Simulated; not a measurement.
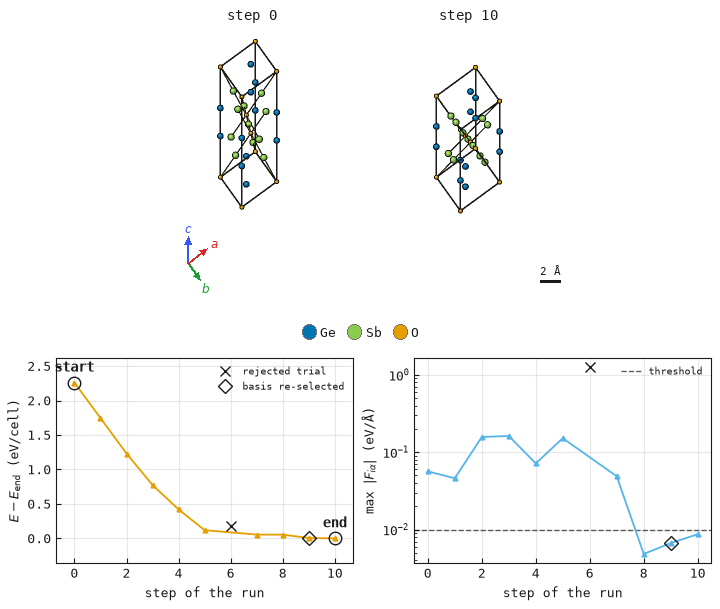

First and last geometry of a relaxation of a crystal of Ge₂Sb₃O (a generated structure, set up in R-3m), with the history of the run. A ball-and-stick model of the conventional cell (3 times the calculation's cell), seen from a free direction. Lengths and directions refer to the drawn axes.

The calculation used DFT PBE, scalar-relativistic, plane waves, PAW. Set-up: plane-wave cutoff 420 eV; k-point mesh 12 × 12 × 12; occupations gaussian; smearing width 0.1 eV; no spin polarisation; cell and atoms relaxed; force threshold 0.01 eV/Å; at most 80 steps.

Did the run converge, and what did it change?

The run was cut off at its time limit before the program reported convergence, but its last step already meets the force threshold: the largest component is 0.0087 eV/Å against 0.01 eV/Å. The pressure is within 0.03 GPa of its target. The largest moves relative to the cell, 0.018 Å, are those of Ge atoms. Sb and O stay in place. The volume changes by −7.4 %, with a = b 5.934 → 6.660 Å (+12.2 %), c 14.000 → 10.294 Å (−26.5 %). Near-neighbour distances that change, for instance: O–Sb 2.895 → 2.577 Å. The space group stays R-3m (No. 166). After 8 accepted moves (10 points after the start) the energy has fallen by 2.259 eV per cell of the calculation. Largest force component: 0.057 eV/Å at the start, 0.0087 eV/Å at the end. The pressure goes from −2.14 to 0.03 GPa. The line search rejected the trial step at point 6 of the run, counted from 0. The SCF was repeated once at an unchanged geometry on a basis and grid sized afresh for the cell, which shifted the energy by 48.0 meV per cell of the calculation at most. Cost: 33 min on 1 thread of Intel(R) Xeon(R) Processor @ 2.50GHz (Skylake/Cascade Lake), on a shared host, peak memory 1.1 GiB.
